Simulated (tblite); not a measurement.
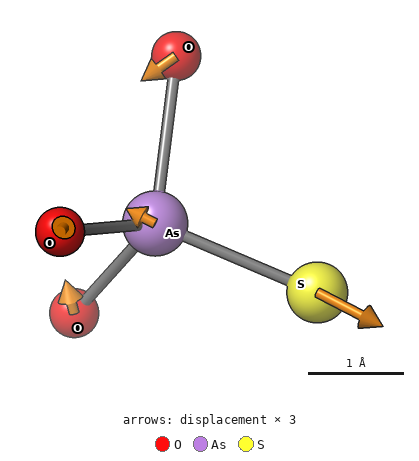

A relaxation of AsSO3 (charge −3). The starting structure is drawn; orange arrows show the displacements, 3 times their true length. The two geometries are superimposed by the best rigid fit.

Style: ball-and-stick. Shown at a tilt.

Theory: GFN2-xTB geometry optimisation, gas phase in tblite. 

Q: Which element moves most?

A: Sulfur: up to 0.28 Å, against 0.16 Å for oxygen.

Q: What happened in the run?

A: The energy falls by 40.6 kcal/mol in 15 geometry steps. The largest move after the best rigid fit is that of the S atom, 0.28 Å. By element the largest moves are S 0.28 Å, O 0.16 Å, As 0.12 Å. Near-neighbour distances that change, for instance: As–S 1.868 → 2.261 Å, As–O 1.842 → 1.694 Å, As–O 1.810 → 1.695 Å. Among the angles between lasting bonds that change: O–As–S 112.2° → 108.3°, O–As–O 108.4° → 110.7°. The run took 0.04 s on 1 thread of Arm Neoverse V2, with other jobs on the host.
